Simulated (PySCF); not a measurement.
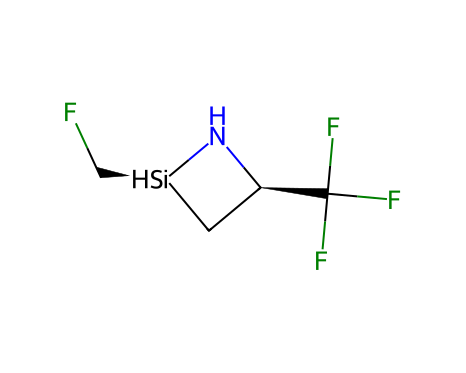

Computed geometry: GFN2-xTB optimisation. No frequency run is at hand to confirm it as a minimum. Level of theory: PBE0/pcSseg-1, gas phase (PySCF 2.14.0).

Question: What is the HOMO energy (Kohn–Sham orbital)?

Answer: −7.33 eV.

Question: What is the dipole moment?

Answer: 1.69 D.

Question: Give the LUMO energy (Kohn–Sham orbital) at this level.

Answer: −0.08 eV.

The geometry is semi-empirical. Around Si such bond lengths and angles can be off by a tenth of an ångström or more and by several degrees, and values that hang on the shape move with them.

The PBE0/pcSseg-1 NMR shielding run behind this (17 atoms in its input) took 1.7 min of wall time on one thread of Intel Xeon at 2.5 GHz, with a peak memory of 0.94 GiB. The host was shared with other jobs, which can slow a run.
